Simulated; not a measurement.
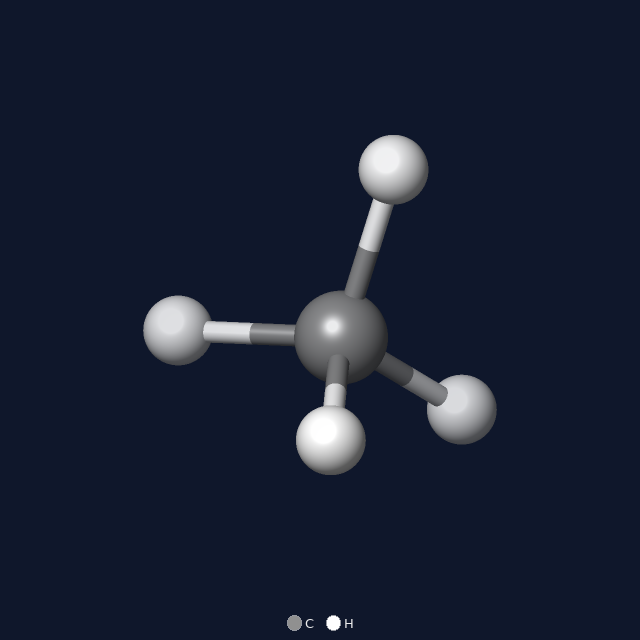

The picture shows a molecular structure as a ball-and-stick model. Every bond is drawn as one stick, whatever its order.

The computed structure is the end point of a PBE0-D4/def2-TZVP optimisation.

Question: What is the molecular formula?

Answer: CH4, 5 atoms: 1 carbon and 4 hydrogen.

Question: How many sets of symmetry-equivalent atoms are there?

Answer: 2: 1 C, 4 H.

Question: Count the bonded pairs by element.

Answer: 4 C–H. Sticks follow a distance rule.

The parts below concern this one geometry. Atoms keep their numbers from picture to picture.

Geometry

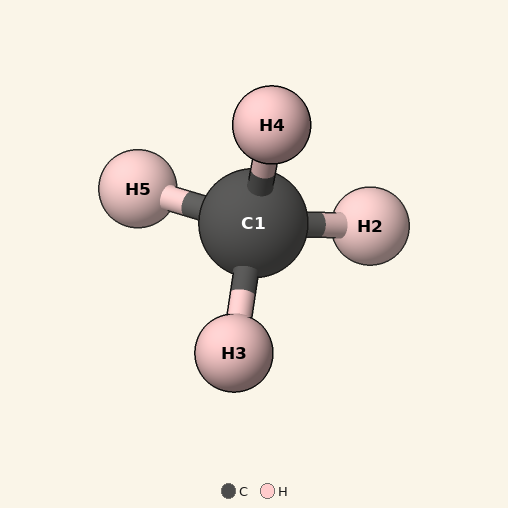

Atoms carry their numbers in the input.

What are the angles H2–C1–H3?

| angle | degrees |
| --- | --- |
| H2–C1–H3 | 109.5 |

Vibrations

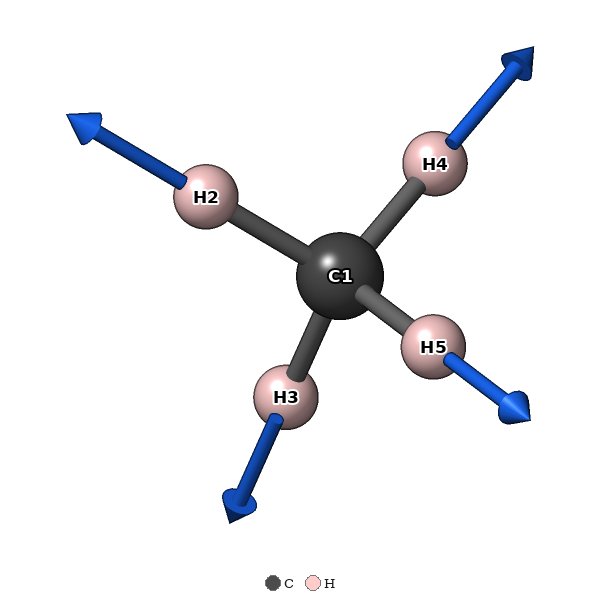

The arrows show one normal mode. Harmonic vibrations computed with RKS PBE0-D4/def2-TZVP at a stationary point of the same level.

Question: Describe the motion.

Answer: Mostly in-phase stretching of 4 C–H bonds.

Question: Estimate its harmonic wavenumber.

Answer: 3047 cm⁻¹; it is mode 6 of 9 counted from the lowest.

Thermal motion

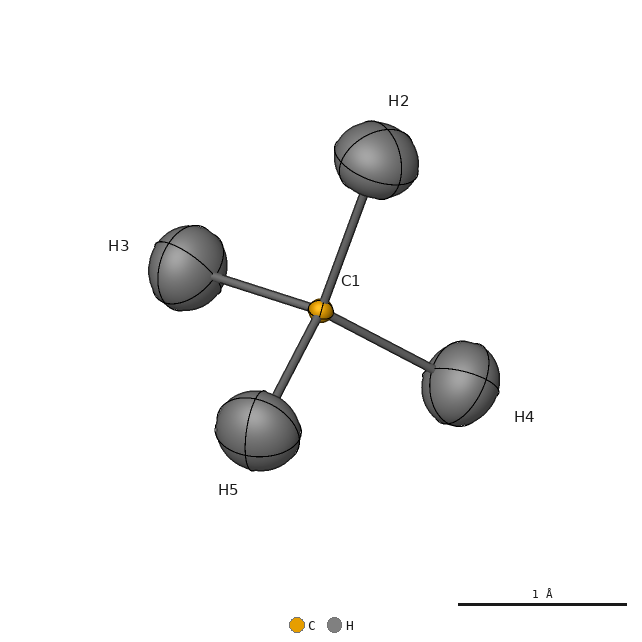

Displacement ellipsoids at the 50 % level, enlarged 2 times, from the internal vibrations of the free molecule (harmonic, no overall translation or rotation; no half-axis is drawn under 0.075 Å). Vibrations computed with RKS PBE0-D4/def2-TZVP. Temperature: 600 K.

Question: Which atom has the largest mean-square displacement?

Answer: H2, H3, H4, H5, with U_eq = 0.0064 Å².

List U_eq and the three principal root-mean-square amplitudes for each kind of atom.

```tsv
atom	U_eq (Å²)	rms amplitudes (Å)
C1	0.00022	0.015, 0.015, 0.015
H2, H3, H4, H5	0.0064	0.071, 0.084, 0.084
```

Charges

The questions are on Mulliken charges. Level of theory: RKS PBE0-D4/def2-TZVP.

List the Mulliken charges.

| atom | value (e) |
| --- | --- |
| C1 | −0.53 |
| H2 | 0.13 |
| H3 | 0.13 |
| H4 | 0.13 |
| H5 | 0.13 |

Mulliken values depend strongly on the basis set and can even reverse the polarity of a bond.

Wall times with 5 atoms in the input: PBE0-D4/def2-TZVP relaxation, 0.45 s; PBE0-D4/def2-TZVP vibrational analysis, 2.2 s. They ran on 8 threads of Arm Neoverse V2. Launch command: `dft run in.yaml --threads 8 --pin off --events-out ev --progress --plain --max-ram 19148MiB`. Each time covers all that its run computed. The hosts were shared with other jobs. The program was a development build.
